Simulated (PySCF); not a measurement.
**Atomic calculation, with input and output: Bi²⁺**

Bi²⁺, configuration 1s2 2s2 2p6 3s2 3p6 3d10 4s2 4p6 4d10 4f14 5s2 5p6 5d10 6s2 6d1, multiplicity 2. Computed at this level: unrestricted HF, def2-QZVPPD with ECP60, scalar-relativistic core potential (PySCF).

### Key numbers

```
                                                quantity                      value
                                                 outcome                  converged
total energy (valence electrons, under a core potential)        −212.326968 hartree
                                                    ⟨S²⟩                      0.750
                                                    ⟨L²⟩                       6.00
                                          SCF iterations                          5
                                                hardware  1 CPU thread, shared host
                                                CPU time   0.65 s (integrals apart)
```

### Notes

The driver held the occupations shell by shell, and empty p levels lie below the filled 6d. This is not the ground configuration of the species.

### Input
```python
from pyscf import gto, scf, dft, mp, cc
import basis_set_exchange as bse
txt = bse.get_basis("def2-QZVPPD", elements=["Bi"], fmt="nwchem", header=False)
cut = txt.index("\nECP")
mol = gto.M(atom="Bi 0 0 0", charge=2, spin=1, symmetry="D2h",
            basis=gto.basis.parse(txt[:cut]),
            ecp={"Bi": gto.basis.parse_ecp(txt[cut:])})
mf = scf.UHF(mol)
mf.irrep_nelec = {'Ag': (4, 4), 'B1g': (2, 1), 'B2g': (1, 1), 'B3g': (1, 1), 'B1u': (1, 1), 'B2u': (1, 1), 'B3u': (1, 1)}
mf.kernel()
```

The script is an equivalent of what the driver set up; the driver started from orbitals of its own, so the log can be shorter than this script's would be, and it computed the properties (radii, ⟨L²⟩, response) afterwards. It held the occupations shell by shell, which the script's counts by irreducible representation don't always enforce.

The run was one of a batch that the task file lists, launched with:
```bash
OMP_NUM_THREADS=1 python <driver script> TASK.json OUT
```

### Output (extracts)
```
damping factor = 0
level_shift factor = 0
DIIS = <class 'pyscf.scf.diis.CDIIS'>
diis_start_cycle = 1
diis_space = 10
diis_damp = 0
SCF conv_tol = 1e-09
SCF conv_tol_grad = None
number electrons alpha = 11  beta = 10
cycle= 1 E= -212.326959164466  delta_E= -0.000206  |g|= 0.00322  |ddm|= 0.0188
cycle= 2 E= -212.326967224213  delta_E= -8.06e-06  |g|= 0.000823  |ddm|= 0.00415
cycle= 3 E= -212.326967904505  delta_E= -6.8e-07  |g|= 9.4e-05  |ddm|= 0.00151
cycle= 4 E= -212.326967917132  delta_E= -1.26e-08  |g|= 1.72e-05  |ddm|= 0.000292
cycle= 5 E= -212.326967917683  delta_E= -5.51e-10  |g|= 5.88e-06  |ddm|= 6.29e-05
converged SCF energy = -212.326967917683  <S^2> = 0.75029975  2S+1 = 2.0002997
```

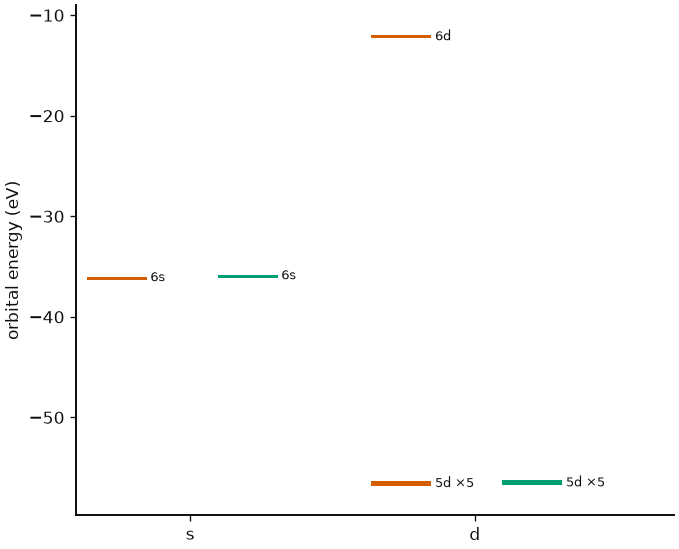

Orbital energies of the mean field, from the top down to −56.6 eV, by angular momentum, α spin at the left of each column and β at the right; ×n counts the orbitals under one label. Empty levels that the record names by l alone aren't drawn. The highest filled orbital is 6d α at −12.1 eV, the lowest empty one p α at −16.8 eV.

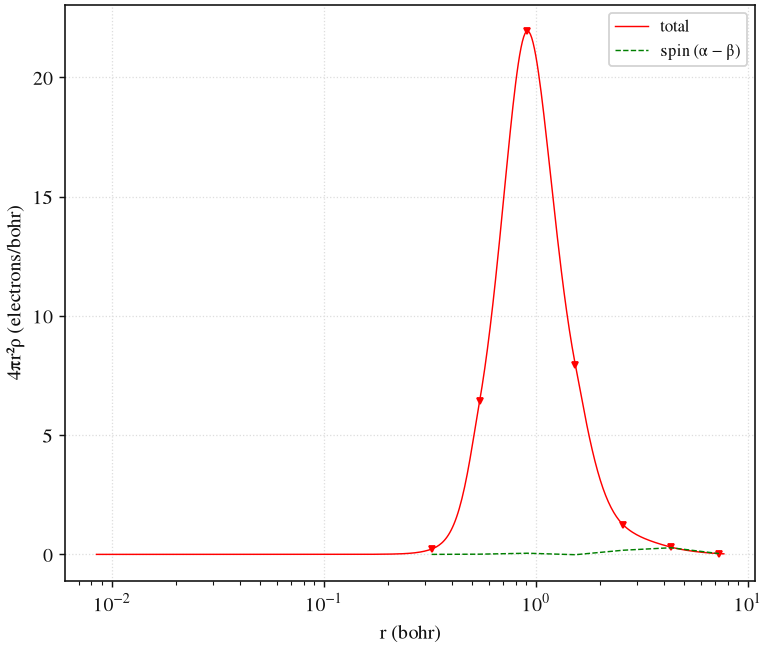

Spherically averaged radial density 4πr²ρ of the mean field (valence electrons alone, under a core potential) and its spin part; markers are the stored points, which are sparse, and the line is a monotone interpolation between them. The largest stored value is 21.9 electrons/bohr at r = 0.91 bohr. Root-mean-square radii of the shells: 5s 0.899, 5p 1.02, 5d 1.30, 6s 2.20, 6d 4.49 bohr.
